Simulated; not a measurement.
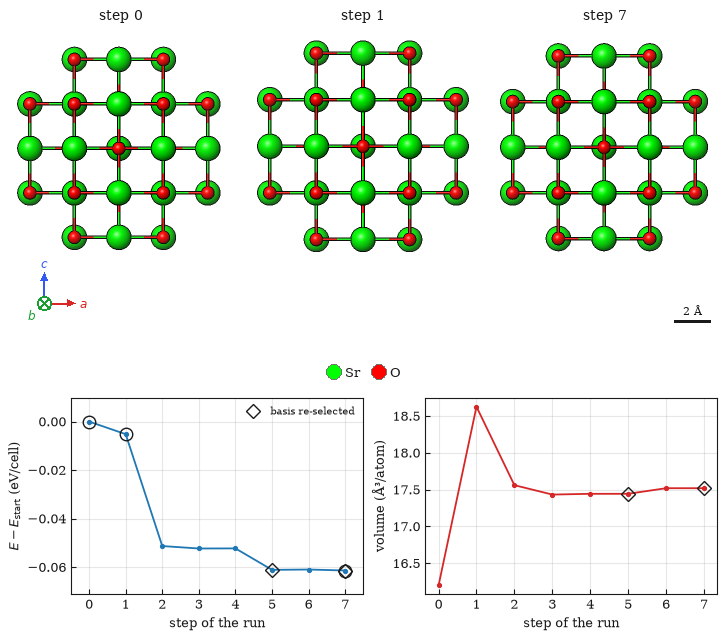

Frames of a relaxation of a crystal of SrO (a generated structure, set up in Fm-3m), marked on the history of the run. Style: ball-and-stick. Shown: the conventional cell (4 times the calculation's cell), along the b axis. Lengths and directions refer to the drawn axes.

Theory: DFT, PAW plane waves, PBE. Settings: plane-wave cutoff 420 eV; k-point mesh 6 × 6 × 6; occupations fermi dirac; smearing width 0.1 eV; no spin polarisation; cell and atoms relaxed; at most 40 steps.

Describe the path.

The energy falls by 61.4 meV per cell of the calculation in 5 accepted moves (7 points after the start). All forces vanish by symmetry, so only the cell relaxes. The pressure goes from 7.94 to 0.03 GPa. The SCF was repeated twice at an unchanged geometry on a basis and grid sized afresh for the cell, which shifted the energy by 8.8 meV per cell of the calculation at most. The atoms keep their places relative to the cell (all moves are under 0.005 Å). The drawn cell changes as follows: a = b = c 5.060 → 5.194 Å (+2.6 %); the volume changes by +8.1 %. Near-neighbour distances that change, for instance: Sr–Sr 3.578 → 3.673 Å, O–Sr 2.530 → 2.597 Å. The space group stays Fm-3m (No. 225). From step 0 to 1: volume +15.0 %, energy −5.2 meV per cell of the calculation. From step 1 to 7: volume −5.9 %, energy −56.2 meV per cell of the calculation.

Cost: the run behind this (2 atoms in its input) took 4.4 s of wall time on one thread of Arm Neoverse V2. The command was `dft run input.yaml --threads 1 --pin off --max-ram 2560MiB --backend cpu --events-out ev --progress --plain --runs-dir out`. The host was shared with other jobs. The program was a development build.
